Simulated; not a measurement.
Run report: Os, single-point calculation

The run: single-point calculation of Os (R-3m, 2 atoms in the cell). Method and program: DFT, r2SCAN, all-electron LAPW, scalar-relativistic.

The structure was built on a prototype by a generator; it need not be a known phase. It belongs to a series of runs on one base structure; here: shortest bond scaled by 0.7, LAPW.

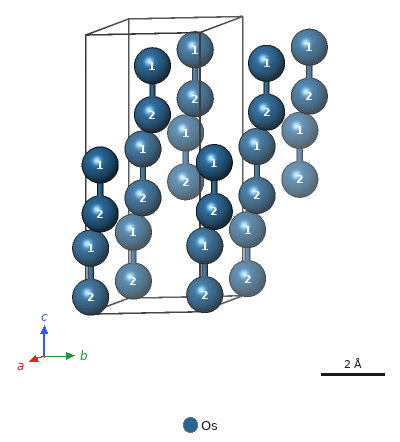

*The input geometry (ball-and-stick view of the cell 3 times as large as that of the calculation, set on its symmetry axes, repeated 2 × 2 × 1, seen slightly off an axis; atoms are numbered from 1 in the order of the input).*

Near neighbours in the crystal (not all of them lie inside the picture): Os has 1 Os at 1.58 Å.

Outcome:

| quantity | value |
| --- | --- |
| outcome | refused by the program |
| space group (tolerance 0.01 Å) | R-3m (166) |
| hardware | 1 thread of Arm Neoverse V1, 24 GiB of memory available, shared host |

Diagnosis:

The program refused the input: “memory limit exceeded: the `scf loop` phase needs 2.16 GiB against the run's memory maximum of 2.00 GiB; largest carriers: full-potential basis 0.96 GiB, wavefunctions 0.35 GiB, unmodelled-tail allowance 0.28 GiB, full-potential states 0.20 GiB, density mixer 0.13 GiB …”

The input:
```yaml
crystal:
  lattice:
    - [0.0, 2.6135632448, 2.6135632448]
    - [2.6135632448, 0.0, 2.6135632448]
    - [2.6135632448, 2.6135632448, 0.0]
  atoms:
    - { symbol: Os, position: [-0.2375, -0.0875, -0.0875] }
    - { symbol: Os, position: [0.2375, 0.0875, 0.0875] }
kpoints:
  mp_grid: { grid: [10, 10, 10] }
scf:
  occupations: { method: fermi_dirac, width: 0.05 }
hamiltonian:
  xc: r2scan
  pseudopotentials: { kind: all_electron, lapw: { basis_error: 0.001 } }
output:
  forces: true
  stress: true
  eigenvalues: true
  populations: true
```

Command:
```bash
dft run input.yaml --threads 1 --pin off --max-ram 2048MiB --backend cpu --events-out ev --progress --plain --runs-dir out
```

Log:
```
Os: projections on atomic orbitals take those of the free atom 1s2 2s2 2p6 3s2 3p6 3d10 4s2 4p6 4d10 4f14 5s2 5p6 5d6 6s2, of charge +0.00 (hamiltonian.pseudopotentials.projection_atoms)
LAPW: plane waves up to 17.212 Å⁻¹, error target 1.0e-3 eV per atom; small_component_spin mean_spin; Os in spheres of 0.792 Å, 48 of its electrons in bands, Dirac shells [] (how accurate: hamiltonian.pseudopotentials.lapw.basis_error, Limitations)
Engine: dft, aarch64-unknown-linux-gnu
Pseudopotentials: kind: all_electron
Pseudopotential: Os, LAPW, valence charge 48, lapw/all_electron/scalar/gaussian/Os, Koelling and Harmon's equation, gaussian nucleus
Functional definition: r2SCAN
  parameter k0 = 0.174
  parameter k1 = 0.065
  parameter a1 = 4.9479
  exchange = r2scan_x(k0 = k0, k1 = k1, a1 = a1)
  correlation = r2scan_c
name one with --spill-dir DIR, on a local disk that has 436.2 MiB free on top of a fifth of its size, which is kept free (a 1 TiB disk: 205.23 GiB free)
with nothing else changed it takes a maximum of at least 2.17 GiB, with nothing to spare, and 2.38 GiB leaves up to a tenth: --max-ram 2.38GiB where that set the maximum, else more of the term that did, and with no share typed, where 2.38 GiB is over 0.88 of the host's memory or its container's limit, a share of 0.88 or more that holds the maximum too (--max-ram-frac F), where one does; The budget is ten elevenths of this run's memory maximum, which was set by `override`, `--max-ram`. Only more of that lifts it, as far as the next of its terms, where there is one: `probe`, the memory found free on the host or within its container's limit (plus what this process already holds); `hard-limit-fraction`, `--max-ram-frac`'s share of the host's memory or its container's limit, at most the whole. Or run on fewer --threads (every phase holds memory for each worker), or reduce the deck (k-points, bands, cutoff, basis.xc_grid; a resume cannot: its deck is fixed); --dry-run prints the memory plan (there is none under scf.eigensolver.kind: dense, nor of a phonons: deck that is refused for the q-mesh of its integrals; under relax.cell it leaves out what runs after the relaxation; the manual's page Python interface lists what else it leaves out, under The engine at run.memory_plan())
```

Time and hardware: the run behind this (2 atoms in its input) lasted 0.84 s of wall time on one thread of Arm Neoverse V1. The machine was shared, and the program was a development build.
